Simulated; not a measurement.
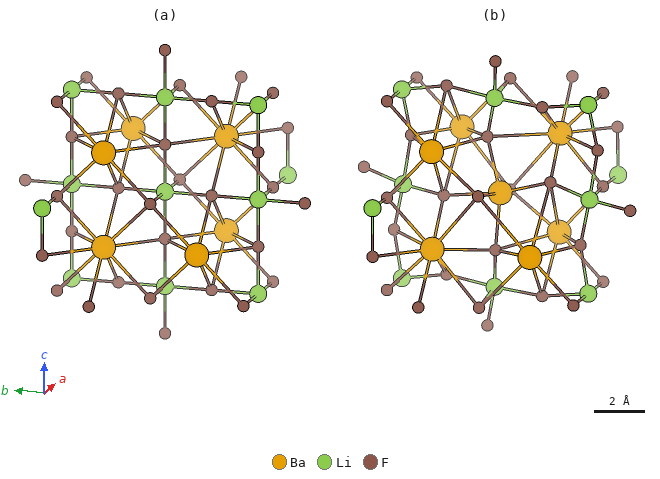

Left: perfect BaLiF3. Right: the same region with one point defect, after relaxing the atoms in a supercell of 40 sites. A ball-and-stick model of the atoms within 6.0 Å of one point, in a slice 5.0 Å thick across the line of sight, seen from a free direction.

These are results of an electronic-structure code, DFT, PBEsol, PAW, plane waves, not measurements. Settings: plane-wave cutoff 420 eV; k-point mesh 1 × 1 × 1; mesh shifted by (0.25, 0.25, 0.25); no spin polarisation. Fermi-Dirac smearing of 0.01 eV. A uniform background neutralises the charged cell. The axes drawn are those of the host's conventional cell.

Which defect is it?

A lithium atom is replaced by barium.

The charge state of the cell is +1.

What does the relaxation do around it?

In the host the Li atom has 6 F at 1.98 Å; the Ba atom ends with 6 F at 2.30 to 2.37 Å. Of the host's atoms, a fluorine atom moves furthest from its site, by 0.73 Å. The Ba atom itself moves 0.22 Å from where it was put.

Limits of the set-up: the periodic images lie only 7.9 Å apart, so the values are limited by the cell's size; the cell is charged, on a uniform background, and energies carry no finite-size correction.

The PBEsol relaxation behind this (40 atoms in its input) took 22 s (wall time) on one NVIDIA H100 GPU, with 2 threads of AMD EPYC 7R13. Launch command: `dft run in.yaml --threads 2 --pin off --max-ram 30400MiB --runs-dir r --events-out ev --progress --plain --backend cuda --devices 0, --max-vram 18GiB`. The machine was shared, and the program was a development build.
